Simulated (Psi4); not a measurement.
**AlHBr: field calculation**

System: AlHBr, multiplicity 2, SMILES [AlH][Br].
Method: MS0/aug-pcseg-0, UKS, in an applied electric field (Psi4 1.11).

The geometry comes from this level: PBE0-D4/def2-TZVP.

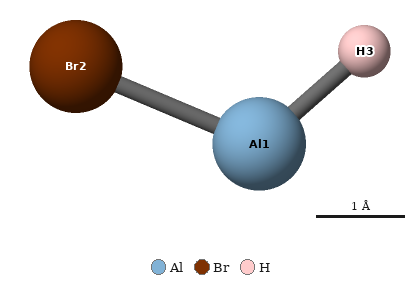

Fig. 1: The input geometry (ball-and-stick view, seen on its broad side; atoms are numbered from 1 in the order of the input). Sticks mark near contacts. Bond lengths as drawn: Al–Br 2.28 Å and Al–H 1.60 Å.

### Input (input.inp)
```
memory 1.6 GB

molecule {
  0 2
  Al
  Br 1 2.27524
  H 1 1.602481 2 115.74055
  symmetry c1
  no_reorient
  no_com
}

set basis aug-pcseg-0
set reference uks
set scf_type pk
set perturb_h true
set perturb_with dipole
set perturb_dipole [0.001, 0.0, 0.0]

e_tot = energy("ms0")
print_variables()
```

Launch command:
```bash
psi4 input.inp input.out -n 1
```

### Output
```
Psi4 1.11 release

   => Loading Basis Set <=

    Name: AUG-PCSEG-0
    Role: ORBITAL
    Keyword: BASIS

         ---------------------------------------------------------
                                   SCF
                              UKS Reference
                        1 Threads,   1525 MiB Core
         ---------------------------------------------------------

  ==> Geometry <==

    Molecular point group: c1
    Full point group: Cs

    Geometry (in Angstrom), charge = 0, multiplicity = 2:

       Center              X                  Y                   Z               Mass
    ------------   -----------------  -----------------  -----------------  -----------------
         AL           0.013607642647     1.673001649501     0.000000000000    26.981538530000
         BR           0.013607642647    -0.602238350499     0.000000000000    78.918337600000
         H           -1.429858978146     2.368953853332     0.000000000000     1.007825032230

  Running in c1 symmetry.

  Rotational constants: A =      8.55735  B =      0.15338  C =      0.15068 [cm^-1]
  Rotational constants: A = 256542.84355  B =   4598.17807  C =   4517.21323 [MHz]
  Nuclear repulsion =  115.722651793585655

  Charge       = 0
  Multiplicity = 2
  Electrons    = 49
  Nalpha       = 25
  Nbeta        = 24

  ==> Algorithm <==

  SCF Algorithm Type is PK.
  DIIS enabled.
  MOM disabled.
  Fractional occupation disabled.
  Guess Type is SAD.
  Energy threshold   = 1.00e-06
  Density threshold  = 1.00e-06
  Integral threshold = 1.00e-12

  ==> Primary Basis <==

  Basis Set: AUG-PCSEG-0
    Blend: AUG-PCSEG-0
    Number of shells: 24
    Number of basis functions: 46
    Number of Cartesian functions: 47
    Spherical Harmonics?: true
    Max angular momentum: 2

  ==> DFT Potential <==

   => LibXC <=

    Version 7.1.2

   => Composite Functional: MGGA_MS0 <=

    MGGA_MS0 Meta-GGA XC Functional

    Deriv               =              1
    GGA                 =           TRUE
    Meta                =           TRUE

    Exchange Hybrid     =          FALSE
    MP2 Hybrid          =          FALSE

   => Exchange Functionals <=

    1.0000    XC_MGGA_X_MS0

   => Correlation Functionals <=

    1.0000   XC_GGA_C_REGTPSS

   => LibXC Density Thresholds  <==

    XC_GGA_C_REGTPSS:  1.00E-15
    XC_MGGA_X_MS0:  1.00E-15

   => Molecular Quadrature <=

    Radial Scheme          =       TREUTLER
    Pruning Scheme         =           NONE
    Nuclear Scheme         =       TREUTLER

    Blocking Scheme        =         OCTREE
    BS radius alpha        =              1
    Pruning alpha          =              1
    Radial Points          =             75
    Spherical Points       =            302
    Total Points           =          66660
    Total Blocks           =            578
    Max Points             =            256
    Max Functions          =             45
    Weights Tolerance      =       1.00E-15

  ==> Integral Setup <==

  Using in-core PK algorithm.
   Calculation information:
      Number of atoms:                   3
      Number of AO shells:              24
      Number of primitives:             46
      Number of atomic orbitals:        47
      Number of basis functions:        46

      Integral cutoff                 1.00e-12
      Number of threads:                 1

  Performing in-core PK
  Using 1169642 doubles for integral storage.
  We computed 41750 shell quartets total.
  Whereas there are 45150 unique shell quartets.

  ==> DiskJK: Disk-Based J/K Matrices <==

    J tasked:                  Yes
    K tasked:                   No
    wK tasked:                  No
    Memory [MiB]:              978
    Schwarz Cutoff:          1E-12

  Cached 100.0% of DFT collocation blocks in 0.162 [GiB].

  Perturbing V by 0.001000 mu(x).
  Minimum eigenvalue in the overlap matrix is 9.6368000643E-03.
  Reciprocal condition number of the overlap matrix is 1.9206917680E-03.
    Using symmetric orthogonalization.

  ==> Pre-Iterations <==

  SCF Guess: Superposition of Atomic Densities via on-the-fly atomic UHF (no occupation information).

   -------------------------
    Irrep   Nso     Nmo
   -------------------------
     A         46      46
   -------------------------
    Total      46      46
   -------------------------

  ==> Iterations <==

                        Total Energy        Delta E     RMS |[F,P]|

   @UKS iter SAD: -2812.07097353663812   -2.81207e+03   0.00000e+00
   @UKS iter   1: -2813.41372594448740   -1.34275e+00   1.29904e-02 DIIS/ADIIS
   @UKS iter   2: -2813.01231396395588    4.01412e-01   1.83512e-02 DIIS/ADIIS
   @UKS iter   3: -2813.55716818540714   -5.44854e-01   2.96389e-03 DIIS/ADIIS
   @UKS iter   4: -2813.57803383716828   -2.08657e-02   5.79804e-04 DIIS/ADIIS
   @UKS iter   5: -2813.57863603608848   -6.02199e-04   1.33344e-04 DIIS/ADIIS
   @UKS iter   6: -2813.57867886609893   -4.28300e-05   3.88183e-05 DIIS
   @UKS iter   7: -2813.57868203056341   -3.16446e-06   3.15727e-06 DIIS
   @UKS iter   8: -2813.57868206940475   -3.88413e-08   6.62348e-07 DIIS
  Energy and wave function converged.

  ==> Post-Iterations <==

   Electrons on quadrature grid:
      Nalpha   =   24.9999982607 ; deviation = -1.739e-06
      Nbeta    =   23.9999989262 ; deviation = -1.074e-06
      Ntotal   =   48.9999971869 ; deviation = -2.813e-06

   @Spin Contamination Metric:   2.598161863E-03
   @S^2 Expected:                7.500000000E-01
   @S^2 Observed:                7.525981619E-01
   @S   Expected:                5.000000000E-01
   @S   Observed:                5.000000000E-01

    Orbital Energies [Eh]
    ---------------------

    Alpha Occupied:

       1A   -481.693811     2A    -61.490888     3A    -55.864948
       4A    -55.862851     5A    -55.862408     6A    -55.757614
       7A     -8.443964     8A     -6.379281     9A     -6.371403
      10A     -6.369864    11A     -4.093191    12A     -2.671935
      13A     -2.670247    14A     -2.666749    15A     -2.481770
      16A     -2.479672    17A     -2.478515    18A     -2.472342
      19A     -2.472293    20A     -0.738701    21A     -0.413542
      22A     -0.334864    23A     -0.298625    24A     -0.295959
      25A     -0.210759

    Alpha Virtual:

      26A     -0.114808    27A     -0.027354    28A      0.001568
      29A      0.021011    30A      0.036562    31A      0.038089
      32A      0.061468    33A      0.102938    34A      0.106936
      35A      0.122148    36A      0.133677    37A      0.157061
      38A      0.233431    39A      0.573520    40A      0.585965
      41A      0.590925    42A      0.822184    43A      0.843990
      44A      1.082155    45A      1.096185    46A      1.124934

    Beta Occupied:

       1A   -481.693552     2A    -61.490821     3A    -55.864581
       4A    -55.862774     5A    -55.862173     6A    -55.754985
       7A     -8.443690     8A     -6.378648     9A     -6.371268
      10A     -6.369418    11A     -4.091021    12A     -2.669222
      13A     -2.666214    14A     -2.661633    15A     -2.481028
      16A     -2.479127    17A     -2.477747    18A     -2.471956
      19A     -2.471889    20A     -0.736096    21A     -0.398358
      22A     -0.324008    23A     -0.297275    24A     -0.288604

    Beta Virtual:

      25A     -0.138861    26A     -0.089437    27A     -0.011748
      28A      0.011966    29A      0.031169    30A      0.042534
      31A      0.054704    32A      0.074763    33A      0.105698
      34A      0.114790    35A      0.124541    36A      0.138246
      37A      0.159802    38A      0.249809    39A      0.587107
      40A      0.601374    41A      0.606847    42A      0.833994
      43A      0.847997    44A      1.083891    45A      1.099188
      46A      1.128979

    Final Occupation by Irrep:
              A
    DOCC [    24 ]
    SOCC [     1 ]
    NA   [    25 ]
    NB   [    24 ]

  @UKS Final Energy: -2813.57868206940475

   => Energetics <=

    Nuclear Repulsion Energy =            115.7226517935856549
    One-Electron Energy =               -4146.6726557037236489
    Two-Electron Energy =                1327.3455369928597065
    DFT Exchange-Correlation Energy =    -109.9742151521262628
    Empirical Dispersion Energy =           0.0000000000000000
    VV10 Nonlocal Energy =                  0.0000000000000000
    Total Energy =                      -2813.5786820694047492

  UHF NO Occupations:
  HONO-2 :   23  A 1.9996628
  HONO-1 :   24  A 1.9991411
  HONO-0 :   25  A 1.0000000
  LUNO+0 :   26  A 0.0008589
  LUNO+1 :   27  A 0.0003372
  LUNO+2 :   28  A 0.0000621
  LUNO+3 :   29  A 0.0000374

Computation Completed

Properties will be evaluated at   0.000000,   0.000000,   0.000000 [a0]

Properties computed using the SCF density matrix

 Multipole Moments:

 ------------------------------------------------------------------------------------
     Multipole            Electronic (a.u.)      Nuclear  (a.u.)        Total (a.u.)
 ------------------------------------------------------------------------------------

 L = 1.  Multiply by 2.5417464519 to convert [e a0] to [Debye]
 Dipole X            :          1.5742125           -1.4677354            0.1064771
 Dipole Y            :         -4.8087073            5.7440739            0.9353666
 Dipole Z            :         -0.0000000            0.0000000           -0.0000000
 Magnitude           :                                                    0.9414075

 ------------------------------------------------------------------------------------

	total time  =          3 seconds =       0.05 minutes

  Variable Map:
  ----------------------------------------------------------------------------
  "CURRENT ENERGY"              =>   -2813.578682069405
  "CURRENT REFERENCE ENERGY"    =>   -2813.578682069405
  "DD SOLVATION ENERGY"         =>       0.000000000000
  "DFT FUNCTIONAL TOTAL ENERGY" =>   -2813.578682069405
  "DFT TOTAL ENERGY"            =>   -2813.578682069405
  "DFT VV10 ENERGY"             =>       0.000000000000
  "DFT XC ENERGY"               =>    -109.974215152126
  "GRID ELECTRONS ALPHA"        =>      24.999998260672
  "GRID ELECTRONS BETA"         =>      23.999998926234
  "GRID ELECTRONS TOTAL"        =>      48.999997186905
  "NUCLEAR REPULSION ENERGY"    =>     115.722651793586
  "ONE-ELECTRON ENERGY"         =>   -4146.672655703724
  "PCM POLARIZATION ENERGY"     =>       0.000000000000
  "PE ENERGY"                   =>       0.000000000000
  "SCF ITERATION ENERGY"        =>   -2813.578682069405
  "SCF ITERATIONS"              =>       8.000000000000
  "SCF TOTAL ENERGY"            =>   -2813.578682069405
  "TWO-ELECTRON ENERGY"         =>    1327.345536992860
  "XC GRID RADIAL POINTS"       =>      75.000000000000
  "XC GRID SPHERICAL POINTS"    =>     302.000000000000
  "XC GRID TOTAL POINTS"        =>   66660.000000000000

  Array Variable Map:
  ----------------------------------------------------------------------------
  "CURRENT DIPOLE"              =>       0.106477087202 ... -0.000000000000 1 by 3
  "SCF DIPOLE"                  =>       0.106477087202 ... -0.000000000000 1 by 3
  "SCF TOTAL ENERGIES"          =>   -2812.070973536638 ... -2813.578682069405 1 by 9

    Psi4 run time: 0:00:02.47
```

### Key numbers

| quantity | value |
| --- | --- |
| outcome | converged |
| total energy | −2813.578682 hartree |
| basis functions | 46 |
| ⟨S²⟩ | 0.753 |
| dipole moment | 2.39 D |
| hardware | 1 thread of Intel Xeon (Sapphire Rapids), 16 GiB of memory available, shared host |
| wall time | 3.6 s |
| peak memory | 0.38 GiB |
